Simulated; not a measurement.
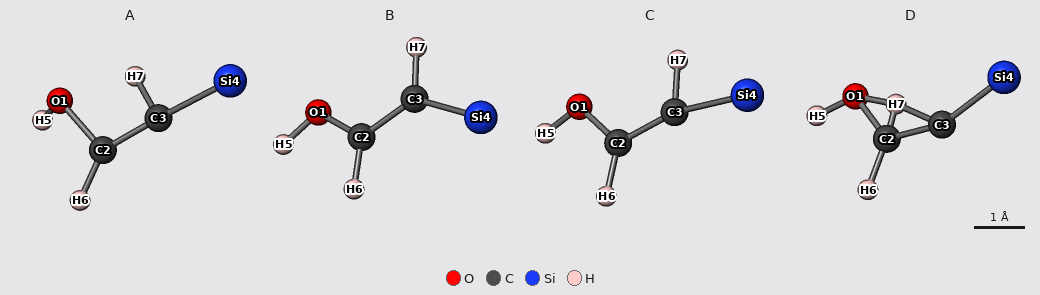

4 geometries from one relaxation of C₂H₃OSi (charge +1), in shuffled order. A ball-and-stick model, seen at a tilt.



These are results of RKS PBE-D4/def2-SVP, not measurements. (force threshold 0.03 eV/Å; at most 250 steps)

**Order the frames from highest to lowest energy.**

D, A, C, B. They are steps 0, 4, 10, 17, at +288.1 kcal/mol, +51.8 kcal/mol, +5.71 kcal/mol relative to the last. After 15 accepted moves (17 points after the start) the energy has fallen by 288.1 kcal/mol. Largest force component: 34 eV/Å at the start, 0.0059 eV/Å at the end. The line search rejected the trial steps at points 6, 15 of the run, counted from 0. The atom that moves furthest after the best rigid fit is H7 (1.42 Å). Largest moves by element: H 1.42 Å, Si 0.83 Å, C 0.64 Å, O 0.51 Å. Among the contacts that change: O1–H7 0.970 → 2.530 Å, C2–H7 0.761 → 2.119 Å, C3–H7 1.389 → 1.116 Å, C3–Si4 1.672 → 1.788 Å. Bonds break: C2–H7 (0.76 → 2.12 Å), O1–H7 (0.97 → 2.53 Å). Bond angles that change, for instance: C2–C3–H7 32.2° → 114.9°, C2–C3–Si4 156.7° → 131.5°, Si4–C3–H7 124.6° → 113.6°.

Cost: the run behind this (7 atoms in its input) took 21 s on 2 threads of Arm Neoverse V1. Launch command: `dft run in.yaml --threads 2 --pin off --events-out ev --progress --plain --max-ram 4352MiB`. The host was shared, and the program was a development build.
